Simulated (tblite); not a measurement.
## Run report: C$_{5}$H$_{12}$SSi, geometry relaxation (part 1 of 3)

- system: C$_{5}$H$_{12}$SSi
- method: GFN2-xTB geometry optimisation, gas phase (tblite 0.8.0)

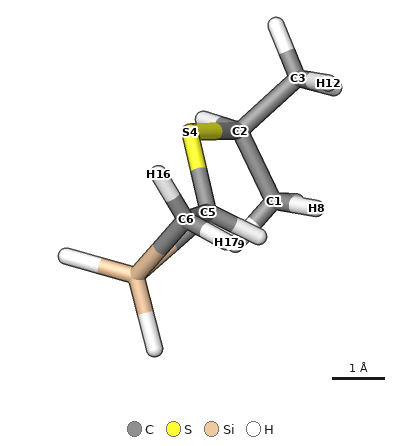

**Figure 1.** The starting structure (stick view, seen at a tilt; atoms are numbered from 1 in the order of the input). Bond lengths as drawn: C–C 1.51 to 1.52 Å, C–H 1.09 to 1.12 Å, C–S 1.81 Å, C–Si 1.86 to 1.88 Å and H–Si 1.45 Å.

The input
```
{"job": {"kind": "relax", "xc": "GFN2-xTB", "basis": "xTB"}, "charge": 0, "multiplicity": 1}
C     -1.365000     1.061300    -0.444600
C     -1.360100    -0.372000    -0.940600
C     -2.465500    -1.087100    -0.210800
S      0.254400    -1.127900    -0.647900
C      1.237500    -0.016600     0.384200
C      2.509200    -0.531100     1.024700
Si     2.816300     0.713900    -0.322100
H     -1.354800     1.063900     0.661100
H     -0.484100     1.626900    -0.823100
H     -2.301600     1.558400    -0.798400
H     -1.540000    -0.386100    -2.028200
H     -2.197900    -1.250200     0.851000
H     -2.677600    -2.045400    -0.700000
H     -3.380500    -0.460000    -0.230100
H      0.638000     0.702500     0.979000
H      2.728000    -1.573100     0.777200
H      2.612900    -0.247500     2.088300
H      3.081300     2.099800     0.027800
H      3.239600     0.279600    -1.639600
```

The first line tells a small driver script what to run in tblite; the rest is the geometry in Å.

Machine: 1 CPU thread, shared host.

Run as:
```bash
OMP_NUM_THREADS=1 python <driver script> task.json out
```

What the program printed
```
step      E/eV     max force
  0    -591.12796    1.476
  1    -591.24770    0.578
  2    -591.28923    0.474
  3    -591.31589    0.366
  4    -591.33965    0.384
  5    -591.35661    0.258
  6    -591.36626    0.219
  7    -591.37320    0.232
  8    -591.38034    0.299
  9    -591.38677    0.203
 10    -591.39109    0.134
 11    -591.39461    0.142
 12    -591.39841    0.219
 13    -591.40214    0.184
 14    -591.40478    0.128
 15    -591.40644    0.110
 16    -591.40796    0.149
 17    -591.40968    0.157
 18    -591.41132    0.086
 19    -591.41270    0.078
 20    -591.41404    0.115
 21    -591.41564    0.162
 22    -591.41753    0.137
 23    -591.41952    0.108
 24    -591.42152    0.131
 25    -591.42369    0.157
 26    -591.42595    0.161
 27    -591.42789    0.117
 28    -591.42944    0.111
 29    -591.43082    0.124
 30    -591.43230    0.164
 31    -591.43397    0.135
 32    -591.43583    0.132
 33    -591.43790    0.167
 34    -591.44012    0.149
 35    -591.44218    0.129
 36    -591.44395    0.097
 37    -591.44565    0.107
 38    -591.44734    0.127
 39    -591.44877    0.132
 40    -591.44942    0.105
 41    -591.45019    0.057
 42    -591.45060    0.047
 43    -591.45155    0.096
 44    -591.45241    0.108
 45    -591.45357    0.097
 46    -591.45464    0.093
 47    -591.45593    0.081
 48    -591.45748    0.113
 49    -591.45922    0.127
 50    -591.46087    0.113
 51    -591.46244    0.099
 52    -591.46411    0.110
 53    -591.46570    0.120
 54    -591.46689    0.120
 55    -591.46800    0.078
 56    -591.46903    0.089
 57    -591.46981    0.079
 58    -591.47137    0.082
 59    -591.47279    0.092
 60    -591.47444    0.105
 61    -591.47628    0.110
 62    -591.47851    0.104
 63    -591.48073    0.095
 64    -591.48262    0.085
 65    -591.48414    0.101
 66    -591.48495    0.117
 67    -591.48637    0.103
 68    -591.48759    0.085
 69    -591.48976    0.077
 70    -591.49065    0.078
 71    -591.49178    0.071
 72    -591.49255    0.059
 73    -591.49332    0.063
 74    -591.49389    0.060
 75    -591.49439    0.039
 76    -591.49479    0.049
 77    -591.49521    0.052
 78    -591.49566    0.055
 79    -591.49609    0.043
 80    -591.49643    0.040
 81    -591.49675    0.047
 82    -591.49712    0.050
 83    -591.49755    0.050
 84    -591.49801    0.053
 85    -591.49852    0.054
 86    -591.49920    0.076
 87    -591.50018    0.091
 88    -591.50128    0.080
 89    -591.50217    0.065
 90    -591.50265    0.055
 91    -591.50295    0.036
 92    -591.50322    0.033
 93    -591.50348    0.036
 94    -591.50373    0.034
 95    -591.50401    0.040
 96    -591.50439    0.041
 97    -591.50485    0.048
 98    -591.50526    0.046
 99    -591.50565    0.044
100    -591.50614    0.052
101    -591.50677    0.054
102    -591.50749    0.052
103    -591.50818    0.067
104    -591.50884    0.069
105    -591.50966    0.073
106    -591.51068    0.066
107    -591.51197    0.088
108    -591.51328    0.107
109    -591.51514    0.164
110    -591.51753    0.165
111    -591.52177    0.196
112    -591.52756    0.157
113    -591.53395    0.106
114    -591.53562    0.103
115    -591.53863    0.150
116    -591.54201    0.174
117    -591.54609    0.153
118    -591.55302    0.192
119    -591.55720    0.160
120    -591.56410    0.199
121    -591.56978    0.197
122    -591.57365    0.155
123    -591.57679    0.141
124    -591.57940    0.118
125    -591.58188    0.114
126    -591.58519    0.137
127    -591.58795    0.152
128    -591.59007    0.149
129    -591.59202    0.107
130    -591.59413    0.108
131    -591.59568    0.116
132    -591.59719    0.069
133    -591.59872    0.134
134    -591.59947    0.070
135    -591.60026    0.068
136    -591.60110    0.068
137    -591.60202    0.062
138    -591.60323    0.069
139    -591.60499    0.088
140    -591.60698    0.118
141    -591.60589    0.190
142    -591.60909    0.076
143    -591.60967    0.083
144    -591.61065    0.054
145    -591.61154    0.073
146    -591.61208    0.075
147    -591.61285    0.056
148    -591.61333    0.043
149    -591.61367    0.033
150    -591.61379    0.026
151    -591.61388    0.025
152    -591.61395    0.022
153    -591.61401    0.015
154    -591.61405    0.015
155    -591.61408    0.013
156    -591.61411    0.011
157    -591.61415    0.013
158    -591.61418    0.012
159    -591.61422    0.013
160    -591.61426    0.016
161    -591.61430    0.018
162    -591.61434    0.015
163    -591.61439    0.016
164    -591.61443    0.016
165    -591.61446    0.014
166    -591.61449    0.010
```

Trajectory as extended XYZ (Å, eV, eV/Å), 25 of the 167 frames kept, from step=0 to step=166
```
19
Properties=species:S:1:pos:R:3:forces:R:3 step=0 energy=-591.12796
C    -1.3650    1.0613   -0.4446   -0.0900   0.9290  -0.2430
C    -1.3601   -0.3720   -0.9406   -0.3380   1.1100   0.0340
C    -2.4655   -1.0871   -0.2108   -0.7080  -0.4550   0.3400
S     0.2544   -1.1279   -0.6479    0.5910  -0.9640   0.0820
C     1.2375   -0.0166    0.3842   -0.8340   1.2140   0.0940
C     2.5092   -0.5311    1.0247   -0.0440  -0.5070   0.7370
Si    2.8163    0.7139   -0.3221    0.5030   0.6810  -0.7160
H    -1.3548    1.0639    0.6611   -0.0890   0.1670  -0.5860
H    -0.4841    1.6269   -0.8231   -0.6800  -0.2600   0.2270
H    -2.3016    1.5584   -0.7984    0.7720  -0.2440   0.3290
H    -1.5400   -0.3861   -2.0282    0.2000  -0.1180   0.2610
H    -2.1979   -1.2502    0.8510   -0.1100  -0.0330  -0.6040
H    -2.6776   -2.0454   -0.7000   -0.0090   0.1600   0.3540
H    -3.3805   -0.4600   -0.2301    0.4210  -0.4600  -0.0420
H     0.6380    0.7025    0.9790    0.3280  -0.9570  -0.1960
H     2.7280   -1.5731    0.7772   -0.0270   0.3370   0.4330
H     2.6129   -0.2475    2.0883    0.0550  -0.5020  -0.6730
H     3.0813    2.0998    0.0278    0.0490  -0.0420   0.0640
H     3.2396    0.2796   -1.6396    0.0110  -0.0550   0.1030
19
Properties=species:S:1:pos:R:3:forces:R:3 step=7 energy=-591.37320
C    -1.3698    1.1016   -0.4541   -0.0210   0.1180   0.0290
C    -1.3610   -0.3431   -0.9180   -0.1600   0.1650   0.0350
C    -2.4783   -1.1004   -0.2124   -0.0380  -0.0460   0.0610
S     0.2596   -1.1794   -0.6015   -0.0040  -0.0570   0.0520
C     1.2316    0.0284    0.3357    0.0920  -0.0910   0.1550
C     2.4978   -0.5182    0.9977    0.0640  -0.0700   0.0220
Si    2.8423    0.7516   -0.3507   -0.0950   0.0080  -0.0040
H    -1.3694    1.1246    0.6364    0.0000   0.1290  -0.0710
H    -0.5108    1.6569   -0.8300   -0.0760  -0.0280   0.0000
H    -2.2820    1.5958   -0.7923    0.0700  -0.0670  -0.0480
H    -1.5017   -0.3933   -2.0001    0.0700  -0.0040  -0.0260
H    -2.2040   -1.2708    0.8261   -0.0300  -0.0010   0.0470
H    -2.6769   -2.0646   -0.6722    0.0870  -0.0140  -0.0440
H    -3.3940   -0.5081   -0.2362    0.0290  -0.0770  -0.0280
H     0.6107    0.6021    1.0071   -0.0350  -0.0470   0.0040
H     2.7153   -1.5615    0.8245   -0.0030  -0.0600  -0.1730
H     2.6183   -0.2977    2.0514   -0.0500   0.1350  -0.0380
H     3.1074    2.1235    0.0460    0.0680  -0.0240  -0.0060
H     3.2551    0.2620   -1.6496    0.0310   0.0300   0.0330
19
Properties=species:S:1:pos:R:3:forces:R:3 step=14 energy=-591.40478
C    -1.3814    1.1312   -0.4588    0.0230   0.0240  -0.0040
C    -1.3689   -0.3224   -0.8899    0.0380  -0.0380  -0.0170
C    -2.4784   -1.1071   -0.2071   -0.0480  -0.0430   0.0500
S     0.2393   -1.2004   -0.5620   -0.0660   0.0420  -0.0080
C     1.2248    0.0015    0.3546   -0.0360   0.0230   0.0610
C     2.5077   -0.5338    0.9825    0.0510   0.0090   0.0040
Si    2.8116    0.7575   -0.3533    0.0230   0.0030  -0.0200
H    -1.3812    1.2119    0.6253   -0.0350   0.0160   0.0430
H    -0.5243    1.6715   -0.8508    0.0360   0.0240  -0.0520
H    -2.2879    1.6080   -0.8278   -0.0130  -0.0270  -0.0340
H    -1.4731   -0.3836   -1.9746   -0.0450   0.0150  -0.0590
H    -2.2253   -1.2766    0.8361    0.0030   0.0200   0.0680
H    -2.6222   -2.0751   -0.6787    0.0450  -0.0280  -0.0240
H    -3.4169   -0.5580   -0.2469   -0.0230   0.0170  -0.0580
H     0.5971    0.5524    1.0388    0.0000   0.0270   0.0300
H     2.7265   -1.5729    0.7788    0.0290   0.0250   0.0460
H     2.6256   -0.2800    2.0281    0.0550  -0.1150  -0.0030
H     3.1465    2.1106    0.0493   -0.0150   0.0090   0.0270
H     3.2705    0.2745   -1.6362   -0.0240  -0.0030  -0.0500
19
Properties=species:S:1:pos:R:3:forces:R:3 step=21 energy=-591.41564
C    -1.3849    1.1448   -0.4683   -0.0300   0.0080  -0.0300
C    -1.3775   -0.3128   -0.8808    0.1410  -0.0790  -0.0010
C    -2.4797   -1.1104   -0.2013   -0.0270  -0.0090  -0.0020
S     0.2281   -1.1914   -0.5419    0.0000   0.0230  -0.0080
C     1.2243    0.0005    0.3832   -0.0280   0.0070   0.0070
C     2.5223   -0.5413    0.9793    0.0290  -0.0230   0.0130
Si    2.7980    0.7575   -0.3574    0.0510  -0.0090   0.0420
H    -1.3985    1.2549    0.6130    0.0100  -0.0160   0.0320
H    -0.5278    1.6771   -0.8735    0.0210   0.0060  -0.0010
H    -2.2903    1.6003   -0.8604   -0.0680   0.0870  -0.0230
H    -1.4893   -0.3740   -1.9669    0.0200  -0.0300  -0.0030
H    -2.2480   -1.2613    0.8516   -0.0100   0.0450  -0.0130
H    -2.5759   -2.0853   -0.6727   -0.0090  -0.0250   0.0450
H    -3.4297   -0.5863   -0.2797   -0.0420  -0.0010  -0.0190
H     0.6001    0.5496    1.0758    0.0620  -0.0210   0.0060
H     2.7485   -1.5768    0.7649   -0.0410   0.0000  -0.0460
H     2.6669   -0.3227    2.0298    0.0140   0.0140  -0.0240
H     3.1511    2.1015    0.0632   -0.0230   0.0040   0.0050
H     3.2523    0.2853   -1.6502   -0.0690   0.0190   0.0180
19
Properties=species:S:1:pos:R:3:forces:R:3 step=28 energy=-591.42944
C    -1.4024    1.1625   -0.4953    0.0220  -0.0600   0.0020
C    -1.3783   -0.3089   -0.8759    0.0290  -0.0190  -0.0110
C    -2.4843   -1.1122   -0.2001    0.0300   0.0450  -0.0140
S     0.2340   -1.1715   -0.5152   -0.0390   0.0510   0.0420
C     1.2410    0.0043    0.4247   -0.0180   0.0140  -0.0060
C     2.5489   -0.5674    0.9735   -0.0120  -0.0200  -0.0240
Si    2.8093    0.7578   -0.3335   -0.0940   0.0490  -0.0320
H    -1.4209    1.2913    0.5855    0.0020  -0.0230  -0.0160
H    -0.5362    1.6846   -0.8988   -0.0130  -0.0200   0.0100
H    -2.3021    1.6234   -0.9050    0.0390  -0.0550   0.0220
H    -1.4794   -0.3959   -1.9618    0.0320  -0.0080   0.0020
H    -2.2932   -1.1952    0.8689   -0.0270   0.0410  -0.0330
H    -2.5246   -2.1172   -0.6188    0.0100   0.0600   0.0530
H    -3.4502   -0.6305   -0.3516    0.0340  -0.0150   0.0030
H     0.6407    0.5408    1.1466   -0.0210  -0.0200  -0.0030
H     2.7466   -1.5967    0.7131    0.0060  -0.0450   0.0010
H     2.7372   -0.3780    2.0220   -0.0200  -0.0100  -0.0070
H     3.1389    2.1038    0.0935    0.0380   0.0170   0.0180
H     3.1651    0.3143   -1.6641    0.0010   0.0180  -0.0100
19
Properties=species:S:1:pos:R:3:forces:R:3 step=35 energy=-591.44218
C    -1.4017    1.1607   -0.5226    0.0300  -0.0190   0.0080
C    -1.3607   -0.3138   -0.8790   -0.1250   0.0270   0.0140
C    -2.4819   -1.0913   -0.1997    0.0140  -0.0110  -0.0030
S     0.2326   -1.1625   -0.4583   -0.0080  -0.0880   0.0040
C     1.2370    0.0087    0.4763    0.0110  -0.0300  -0.0230
C     2.5661   -0.5963    0.9374   -0.0330   0.0480   0.0310
Si    2.7670    0.7889   -0.3223    0.0230  -0.0280   0.0090
H    -1.4363    1.2984    0.5576    0.0370  -0.0030  -0.0440
H    -0.5342    1.6816   -0.9225   -0.0060   0.0250   0.0160
H    -2.3034    1.6059   -0.9459    0.0650  -0.0350   0.0110
H    -1.4343   -0.4307   -1.9650   -0.0130   0.0130   0.0290
H    -2.3554   -1.0712    0.8809    0.0140   0.0340   0.0060
H    -2.4582   -2.1288   -0.5222   -0.0270  -0.0310   0.0010
H    -3.4567   -0.6702   -0.4424    0.0460   0.0260  -0.0420
H     0.6651    0.5177    1.2395   -0.0510  -0.0400   0.0240
H     2.7359   -1.6264    0.6501   -0.0130   0.0740  -0.0650
H     2.7930   -0.4463    1.9829    0.0360   0.0330   0.0580
H     3.1578    2.1090    0.1403    0.0010  -0.0340   0.0070
H     3.0585    0.3758   -1.6775   -0.0030   0.0390  -0.0410
19
Properties=species:S:1:pos:R:3:forces:R:3 step=42 energy=-591.45060
C    -1.3866    1.1494   -0.5305    0.0160   0.0190   0.0100
C    -1.3513   -0.3251   -0.8802   -0.0310   0.0170   0.0010
C    -2.4824   -1.0817   -0.1991    0.0050   0.0120  -0.0080
S     0.2266   -1.1841   -0.4293    0.0360  -0.0270  -0.0110
C     1.2254    0.0031    0.4931    0.0120  -0.0210   0.0090
C     2.5646   -0.5928    0.9313    0.0140   0.0060  -0.0180
Si    2.7439    0.7990   -0.3210   -0.0110   0.0010   0.0030
H    -1.4216    1.2876    0.5478    0.0160   0.0190   0.0140
H    -0.5243    1.6811   -0.9257    0.0320  -0.0240  -0.0220
H    -2.2886    1.5873   -0.9564    0.0150   0.0140   0.0060
H    -1.4192   -0.4449   -1.9651    0.0030  -0.0220  -0.0040
H    -2.3782   -1.0028    0.8811   -0.0300  -0.0140   0.0100
H    -2.4481   -2.1336   -0.4716   -0.0250  -0.0070   0.0040
H    -3.4468   -0.6708   -0.4911   -0.0200   0.0000  -0.0080
H     0.6531    0.4874    1.2727   -0.0250   0.0080  -0.0060
H     2.7266   -1.6114    0.6067    0.0420  -0.0050   0.0210
H     2.8160   -0.4611    1.9752    0.0020   0.0030  -0.0130
H     3.1690    2.0998    0.1636   -0.0320  -0.0060   0.0030
H     3.0122    0.4228   -1.6939   -0.0190   0.0240   0.0080
```

The GFN2-xTB geometry optimisation behind this (19 atoms in its input) took 2.2 s (wall time) on one thread of Arm Neoverse N1, with a peak memory of 0.18 GiB. The machine was shared with other jobs, which can slow a run.
